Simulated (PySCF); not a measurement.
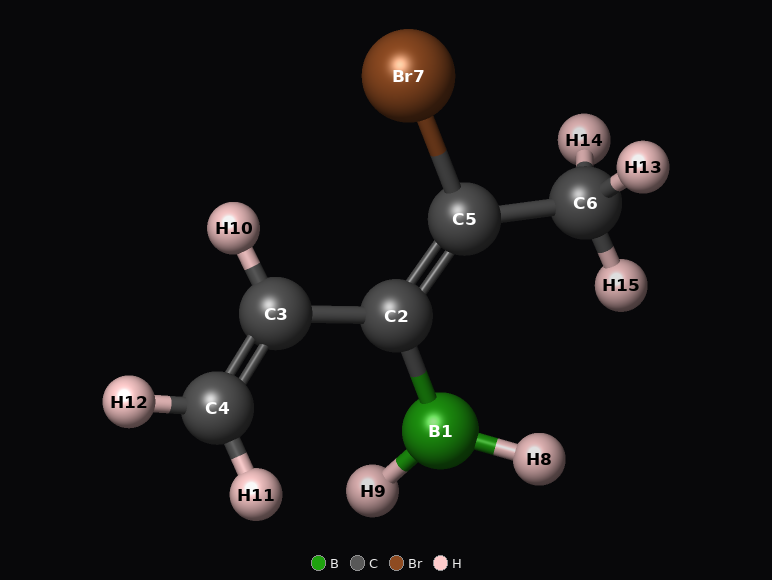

The geometry was computed by an optimisation with GFN2-xTB. No frequency run is at hand to confirm it as a minimum. Level of theory: B3LYP/pcJ-1 (pcSseg-1 on Br) indirect spin-spin coupling, non-relativistic, gas phase (PySCF 2.14.0). Isotopes: 11B, 13C, 1H.

Give the spin–spin coupling constants of these pairs, with the number of bonds between them: B1/C2, B1/H9, B1/C3, B1/C6, B1/C4.

| pair | bonds apart | J (Hz) |
| --- | --- | --- |
| B1, C2 | 1 | 64.1 |
| B1, H9 | 1 | 137.4 |
| B1, C3 | 2 | 2.4 |
| B1, C6 | 3 | 4.0 |
| B1, C4 | 3 | 3.6 |

The geometry is semi-empirical. Around B, Br such bond lengths and angles can be off by a tenth of an ångström or more and by several degrees, and values that hang on the shape move with them.

The PySCF run behind this (15 atoms in its input) took 1.9 min of wall time on one thread of Arm Neoverse V1, with a peak memory of 1.2 GiB. The host was shared with other jobs, which can slow a run.
